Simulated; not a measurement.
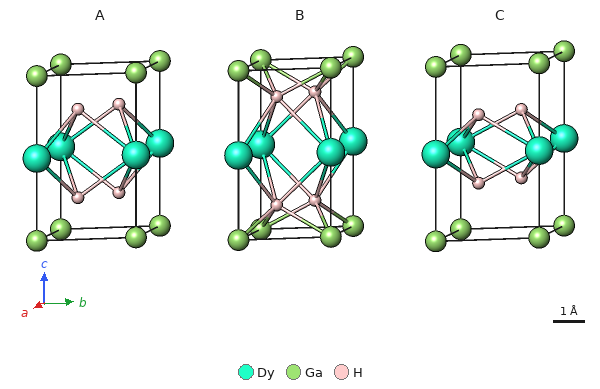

3 geometries from one relaxation of solid DyGaH₄ (a generated structure, set up in P6/mmm) (coarse preliminary run), in shuffled order. Style: ball-and-stick. Shown: the cell of the calculation, slightly off an axis.

Level of theory: DFT PBE, scalar-relativistic, plane waves, PAW; 4f electrons in the core of a trivalent norm-conserving potential. Settings: plane-wave cutoff 630 eV; k-point mesh 6 × 6 × 4; occupations gaussian; smearing width 0.1 eV; no spin polarisation; cell and atoms relaxed; force threshold 0.04 eV/Å; at most 70 steps.

> Put them in the order of the run, from the start to the converged end.

B, A, C. They are steps 0, 2, 9, at +447 meV per atom, +130 meV per atom relative to the last. The energy falls by 447 meV per atom in 7 accepted moves (9 points after the start). The largest force component goes from 1.1 to 0.0004 eV/Å. The pressure goes from 17.28 to 0.08 GPa. The SCF was repeated twice at an unchanged geometry on a basis and grid sized afresh for the cell, which shifted the energy by 5.0 meV per atom at most. The largest moves relative to the cell, 0.71 Å, are those of H atoms. Ga and Dy stay in place. The volume changes by +28.9 %, with a = b 3.152 → 3.524 Å (+11.8 %), c 5.568 → 5.741 Å (+3.1 %). Near-neighbour distances that change, for instance: Ga–H 2.076 → 2.680 Å, Dy–Dy 3.152 → 3.524 Å, Dy–H 2.549 → 2.326 Å, Dy–Ga 2.784 → 2.871 Å. Among the angles between lasting bonds that change: Dy–H–Dy 76.4° → 98.5°. The space group stays P6/mmm (No. 191). The run took 59 s on 1 thread of Intel(R) Xeon(R) Processor @ 2.50GHz (Skylake/Cascade Lake), on a shared host, peak memory 0.38 GiB.
